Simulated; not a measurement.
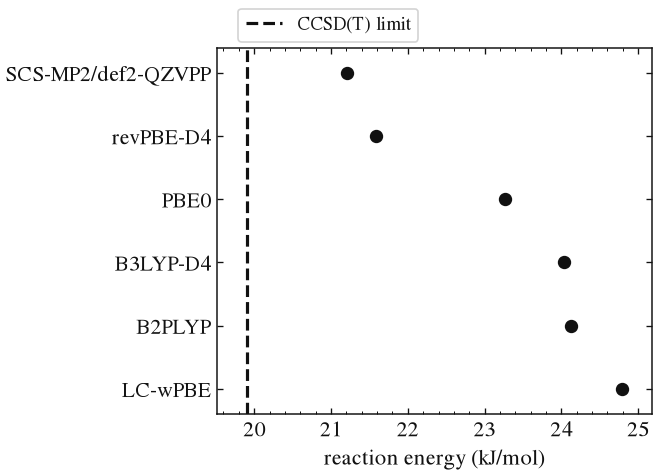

Electronic reaction energy of CH₃ClF₂Ge ([CH3][Ge]([F])([F])[Cl]) + H₂O (O) → CH₄ClFGeO ([CH3][Ge]([OH])([F])[Cl]) + HF (F) (SMILES in brackets) at several levels (functionals in def2-TZVPP unless a basis is named), isolated molecules at PBE0-D4 triple-zeta geometries, minima by their frequencies, no zero-point or thermal terms. The line is frozen-core CCSD(T) at the basis limit (MP2 extrapolated from triple and quadruple zeta, plus CCSD(T) less MP2 in a smaller set). B2PLYP holds a correlation term that converges slowly with the basis, so part of the distance to the limit is basis error. No dispersion term is added to PBE0, B2PLYP and LC-wPBE. The distance of SCS-MP2/def2-QZVPP to the limit includes basis error.

Q: What range do the values span, the line included?

A: From 19.9 kJ/mol (CCSD(T) limit) to 24.8 kJ/mol (LC-wPBE).

Q: Give the values.

A:
```csv
level,kJ/mol,less CCSD(T) limit
SCS-MP2/def2-QZVPP,21.2,1.3
revPBE-D4,21.6,1.7
PBE0,23.3,3.4
B3LYP-D4,24.0,4.1
B2PLYP,24.1,4.2
LC-wPBE,24.8,4.9
CCSD(T) limit,19.9,0.0
```

Note: no scalar relativity up to krypton; outer-core shells are correlated without core-valence functions, which makes the correlated values less sure.
